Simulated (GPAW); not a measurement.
**Run report: SnNH4F, property calculation**

The run: property calculation of SnNH4F. Method and program: revPBE/real-space grid, scalar-relativistic datasets (GPAW 26.7.0).

The geometry comes from this level: PBE0-D4/def2-TZVP.

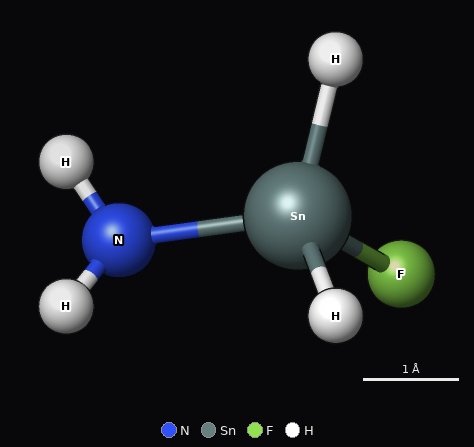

*The input geometry (ball-and-stick view, seen at a tilt). Sticks mark near contacts.*

**Input (sp.py)**
```python
import numpy as np
from ase.io import read
from ase.units import Debye
from gpaw import GPAW

# Atomic positions
molecule = read('FH4NSn.sdf')
molecule.center(vacuum=4.5)

# Calculator
dft = GPAW(mode='fd', h=0.18, xc='revPBE', maxiter=100, symmetry='off', txt='-')
molecule.calc = dft

energy = molecule.get_potential_energy()
print(f'Energy                  {energy:.5f} eV')
forces = molecule.get_forces()
print('Forces (eV/Ang)')
for symbol, f in zip(molecule.symbols, forces):
    print(f'{symbol:2} {f[0]:9.4f} {f[1]:9.4f} {f[2]:9.4f}')
dipole = molecule.get_dipole_moment() / Debye
print(f'Dipole: {np.linalg.norm(dipole):.3f} D')
homo, lumo = dft.get_homo_lumo()
print(f'HOMO = {homo:.3f} eV')
print(f'LUMO                    {lumo:.3f} eV')
print(f'Gap = {lumo - homo:.3f} eV')
```

**File FH4NSn.sdf**
```

     RDKit          3D

  7  6  0  0  0  0  0  0  0  0999 V2000
   -0.8246    0.0883   -0.9430 N   0  0  0  0  0  0  0  0  0  0  0  0
    0.4977   -0.0651    0.5429 Sn  0  0  0  0  0  4  0  0  0  0  0  0
    0.2339   -1.8275    1.2724 F   0  0  0  0  0  0  0  0  0  0  0  0
   -1.5842    0.7414   -0.8296 H   0  0  0  0  0  0  0  0  0  0  0  0
   -0.4695    0.1255   -1.8857 H   0  0  0  0  0  0  0  0  0  0  0  0
    0.1131    0.9711    1.8338 H   0  0  0  0  0  0  0  0  0  0  0  0
    2.0949   -0.1018   -0.0366 H   0  0  0  0  0  0  0  0  0  0  0  0
  2  1  1  0
  3  2  1  0
  4  1  1  0
  5  1  1  0
  6  2  1  0
  7  2  1  0
M  END
$$$$
```

Run as:
```bash
python3 -u sp.py | tee sp.out
```

**What the program printed**
```
__  _  _
 | _ |_)|_||  |
 |__||  | ||/\| - 26.7.0

units:  Angstrom and eV
cores:  1
OpenMP: False

Versions:
  Python: 3.12.14
  ASE:    3.29.0
  Numpy:  2.5.5
  Scipy:  1.18.1
  Libxc:  7.0.0

        _gpaw.cpython-312-x86_64-linux-gnu.so

Input parameters:
  mode=FD(),
  h=0.18,
  maxiter=100,
  symmetry=Symmetry(point_group=False, time_reversal=False),
  xc=XC(name='revPBE')

Diagonalizing LCAO Hamiltonian
Converting LCAO to fd mode
        .------------------------------.
       /|                              |
      / |                              |
     /  |                              |
    /   |                              |
   /    |                              |
  /     |                              |
 *      |                              |
 |      |           H                  |
 |      |                              |
 |      |                              |
 |      |          F Sn  H             |
 |      |       H N                    |
 |      |                              |
 |      |          H                   |
 |      |                              |
 |      .------------------------------.
 |     /                              /
 |    /                              /
 |   /                              /
 |  /                              /
 | /                              /
 |/                              /
 *------------------------------*

Atoms  # Å, Bohr magnetons
|   | symbol |        x |        y |        z |    initial magnetic moments |
|---|--------|----------|----------|----------|-----------------------------|
| 0 |      N | 5.259600 | 6.415800 | 5.442700 | ( 0.0000,  0.0000,  0.0000) |
| 1 |     Sn | 6.581900 | 6.262400 | 6.928600 | ( 0.0000,  0.0000,  0.0000) |
| 2 |      F | 6.318100 | 4.500000 | 7.658100 | ( 0.0000,  0.0000,  0.0000) |
| 3 |      H | 4.500000 | 7.068900 | 5.556100 | ( 0.0000,  0.0000,  0.0000) |
| 4 |      H | 5.614700 | 6.453000 | 4.500000 | ( 0.0000,  0.0000,  0.0000) |
| 5 |      H | 6.197300 | 7.298600 | 8.219500 | ( 0.0000,  0.0000,  0.0000) |
| 6 |      H | 8.179100 | 6.225700 | 6.349100 | ( 0.0000,  0.0000,  0.0000) |

Unit cell  # Å
| periodic |         x |         y |         z |   lengths |    angles |
|----------|-----------|-----------|-----------|-----------|-----------|
|       no | 12.679100 |  0.000000 |  0.000000 | 12.679100 | 90.000000 |
|       no |  0.000000 | 11.798600 |  0.000000 | 11.798600 | 90.000000 |
|       no |  0.000000 |  0.000000 | 12.719500 | 12.719500 | 90.000000 |

Number of symmetries: 1
Symmetry operations  # r_c * U_cc + t_c -> r_c
|   | kind |            matrix            |
|---|------|------------------------------|
| 0 |  E   |  1, 0, 0,  0, 1, 0,  0, 0, 1 |

BZ-sampling:
  Number of BZ points: 1
  Number of IBZ points: 1

  Monkhorst-Pack size: [1, 1, 1]
  Monkhorst-Pack shift: [0, 0, 0]

K-points  # in reciprocal-cell coordinates
|   |                                coordinates |     weight |
|---|--------------------------------------------|------------|
| 0 | (  0.00000000,   0.00000000,   0.00000000) | 1.00000000 |

Uniform wave function grid shape: (np.int64(71), np.int64(63), np.int64(71))
Spin-components: 1 (collinear spins)
Bands:           21
Projectors:      28
Spin-degeneracy: 2
Datatype:        float64

  Storage: CPU
  Wave functions: 53_353_944 bytes (53_353_944 per core)

Parallelization:
  kpt:    1
  domain: 1
  band:   1

Density:
  Valence electrons: 30.0
  Components: 1
  Grid points: [72 64 72]
  Charge: 0.0  # |e|

Potential:
  Grid points: [72 64 72]

species:
  N:
    name:    Nitrogen
    Z:       7.0
    valence: 5
    core:    2
    charge:  0.0  # [|e|]
    file:    N.revPBE.gz
    compensation charges:
      type: gauss
      rc: 0.18  # [Å]
      lmax: 2
    cutoffs:
      filter: 1.11  # [Å]
      core: 0.96  # [Å]
    projectors
    | kind |    occ | energy [eV] | rcut [Å] |
    |------|--------|-------------|----------|
    |   2s |  2.000 |     -18.619 |    0.603 |
    |   2p |  3.000 |      -7.035 |    0.529 |
    |    s |        |       8.592 |    0.603 |
    |    p |        |      20.177 |    0.529 |
    |    d |        |       0.000 |    0.577 |

    Using partial waves for N as LCAO basis

  Sn:
    name:    Tin
    Z:       50.0
    valence: 14
    core:    36
    charge:  0.0  # [|e|]
    file:    Sn.revPBE.gz
    compensation charges:
      type: gauss
      rc: 0.38  # [Å]
      lmax: 2
    cutoffs:
      filter: 2.23  # [Å]
      core: 2.35  # [Å]
    projectors
    | kind |    occ | energy [eV] | rcut [Å] |
    |------|--------|-------------|----------|
    |   5s |  2.000 |     -10.469 |    1.201 |
    |   5p |  2.000 |      -3.642 |    1.270 |
    |   4d | 10.000 |     -25.826 |    1.185 |
    |    s |        |      16.742 |    1.201 |
    |    p |        |      23.569 |    1.270 |
    |    d |        |       1.385 |    1.185 |

    Using partial waves for Sn as LCAO basis

  F:
    name:    Fluorine
    Z:       9.0
    valence: 7
    core:    2
    charge:  0.0  # [|e|]
    file:    F.revPBE.gz
    compensation charges:
      type: gauss
      rc: 0.20  # [Å]
      lmax: 2
    cutoffs:
      filter: 1.14  # [Å]
      core: 0.74  # [Å]
    projectors
    | kind |    occ | energy [eV] | rcut [Å] |
    |------|--------|-------------|----------|
    |   2s |  2.000 |     -29.933 |    0.635 |
    |   2p |  5.000 |     -11.043 |    0.635 |
    |    s |        |      -2.721 |    0.635 |
    |    p |        |      16.168 |    0.635 |
    |    d |        |       0.000 |    0.635 |

    Using partial waves for F as LCAO basis

  H:
    name:    Hydrogen
    Z:       1.0
    valence: 1
    core:    0
    charge:  0.0  # [|e|]
    file:    H.revPBE.gz
    compensation charges:
      type: gauss
      rc: 0.15  # [Å]
      lmax: 2
    cutoffs:
      filter: 0.85  # [Å]
      core: 0.53  # [Å]
    projectors
    | kind |    occ | energy [eV] | rcut [Å] |
    |------|--------|-------------|----------|
    |   1s |  1.000 |      -6.547 |    0.476 |
    |    s |        |      20.664 |    0.476 |
    |    p |        |       0.000 |    0.476 |

    Using partial waves for H as LCAO basis

Reference energy: -172266.691075  # eV

eigensolver:
  PPCG
  Converge bands: occupied
  niter=2

density mixing:
  MSR1-Mixer
  Pratt-step length: 0.05
  Maximum mixing coefficient: 0.75
  Old densities: 10
  SVD Regularization: 0.005
  Good broyden scale: 1.0
  Trust region scale: 1.0
  Backstep threshold: 4.0
  History deletion threshold: 6.0
  Fourier metric: weight=20.0, sigma=0.015

occupation numbers:
  # Zero width

FastPoissonSolver using
    Stencil: 6*3+1=19 point O(h^6) finite-difference Laplacian
    FFT axes: []
    FST axes: [np.int64(1), np.int64(0), np.int64(2)]

xc functional:
  name: revPBE with 2 nearest neighbor stencil
interpolation: tri-quintic # 5. degree polynomial

Initialization done in: 12.051 s

convergence criteria:
- Maximum [total energy] change in last 3 cyles: 0.0005 eV / valence electron
- Maximum integral of absolute [dens]ity change: 0.0001 electrons / valence electron
- Maximum integral of absolute [eigenst]ate change: 4e-08 eV^2 / valence electron
maximum number of iterations: 100

SCF iterations
|iter     |     time |      energy | eigst |  dens |
|---------|----------|-------------|-------|-------|
|iter:   1| 00:00:18 |  -33.939338 | +0.88 |       |
|iter:   2| 00:00:29 |  -33.004056 | -0.27 | -0.80 |
|iter:   3| 00:00:37 |  -29.891528 | +0.25 | -0.85 |
|iter:   4| 00:00:44 |  -29.829039 | -0.37 | -1.37 |
|iter:   5| 00:00:52 |  -29.814619 | -1.40 | -1.70 |
|iter:   6| 00:01:01 |  -29.815373c| -2.17 | -2.40 |
|iter:   7| 00:01:10 |  -29.815640c| -3.02 | -2.68 |
|iter:   8| 00:01:19 |  -29.815775c| -3.57 | -3.01 |
|iter:   9| 00:01:28 |  -29.815780c| -4.29 | -3.63 |
|iter:  10| 00:01:37 |  -29.815783c| -4.84 | -4.08c|
|iter:  11| 00:01:45 |  -29.815783c| -5.49 | -4.68c|
|iter:  12| 00:01:53 |  -29.815784c| -5.86 | -5.10c|
|iter:  13| 00:02:00 |  -29.815784c| -6.41 | -5.42c|
|iter:  14| 00:02:07 |  -29.815784c| -6.87 | -5.63c|
|iter:  15| 00:02:15 |  -29.815784c| -7.38 | -6.14c|
|iter:  16| 00:02:19 |  -29.815784c| -7.60c| -6.29c|

Converged in 16 steps
SCF loop duration: 127.474 s (7.967 s/step)
Energy contributions relative to reference atoms: (reference = -172266.691075)

Energy contributions:
  Kinetic:          41.327903
  Coulomb:         -43.138713
  Zero:              0.453414
  External:          0.000000
  Xc:              -28.458388
  Entropy:           0.000000
  Spinorbit:         0.000000
  ----------------------------
  Free energy:     -29.815784
  Extrapolated:    -29.815784

dipole moment: (0.081893, 0.677816, -0.301488)  # |e|*Ang

Fermi level: -3.745
Eigenvalues  # (at kpt = [0.000, 0.000, 0.000])
| band index |      eig [eV] | occ [0-2] |
|------------|---------------|-----------|
|          0 |       -28.177 |     2.000 |
|        ... |               |           |
|          7 |       -12.956 |     2.000 |
|          8 |       -12.038 |     2.000 |
|          9 |        -9.490 |     2.000 |
|         10 |        -9.220 |     2.000 |
|         11 |        -9.014 |     2.000 |
|         12 |        -8.127 |     2.000 |
|         13 |        -7.810 |     2.000 |
|         14 |        -6.254 |     2.000 |
|         15 |        -1.236 |     0.000 |
|         16 |        -1.005 |     0.000 |
|         17 |        -0.797 |     0.000 |
|         18 |         0.141 |     0.000 |
|         19 |         0.356 |     0.000 |
|         20 |         0.721 |     0.000 |

Gap: 5.018 eV
Transition (v -> c):
  (s=0, k=0, n=14, [0.00, 0.00, 0.00]) -> (s=0, k=0, n=15, [0.00, 0.00, 0.00])
No difference between direct/indirect transitions
vacuum-level: 0.000  # V
Energy                  -29.81578 eV

Forces  # eV/Ang
|        x |        y |        z |
|----------|----------|----------|
| -0.23361 | -0.22446 | -0.08039 |  # N    0
|  0.33075 |  0.54560 |  0.07295 |  # Sn   1
| -0.17673 | -0.61909 |  0.37699 |  # F    2
| -0.27196 |  0.25864 |  0.01041 |  # H    3
|  0.11356 |  0.04340 | -0.35049 |  # H    4
| -0.06788 |  0.15984 |  0.21843 |  # H    5
|  0.26105 | -0.02076 | -0.10125 |  # H    6

Force computation time: 0.292  # s
Forces (eV/Ang)
N    -0.2336   -0.2245   -0.0804
Sn    0.3307    0.5456    0.0730
F    -0.1767   -0.6191    0.3770
H    -0.2720    0.2586    0.0104
H     0.1136    0.0434   -0.3505
H    -0.0679    0.1598    0.2184
H     0.2610   -0.0208   -0.1013
Dipole: 3.585 D
HOMO = -6.254 eV
LUMO                    -1.236 eV
Gap = 5.018 eV
```

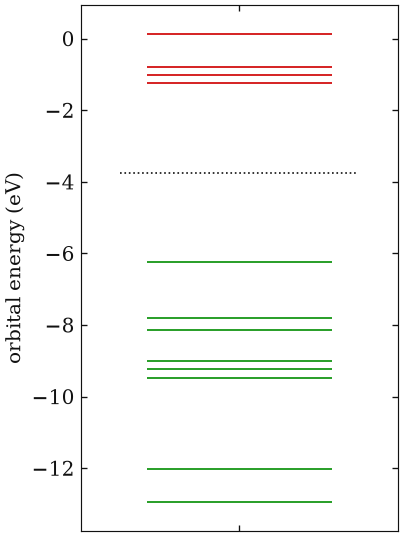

*Orbital energies near the frontier; the dotted line parts filled from empty levels, and levels within 0.02 eV of each other stand side by side.*

Highest filled −6.25 eV, lowest empty −1.24 eV, 5.01 eV apart.

**Summary**

| quantity | value |
| --- | --- |
| outcome | converged |
| energy relative to the program's reference atoms | −29.8158 eV |
| largest force | 0.746 eV/Å |
| HOMO | −6.25 eV |
| LUMO | −1.24 eV |
| dipole moment | 3.58 D |
| hardware | 1 thread of AMD EPYC 7571, 12 GiB of memory available, shared host |
| wall time | 2.4 min |
| peak memory | 0.91 GiB |
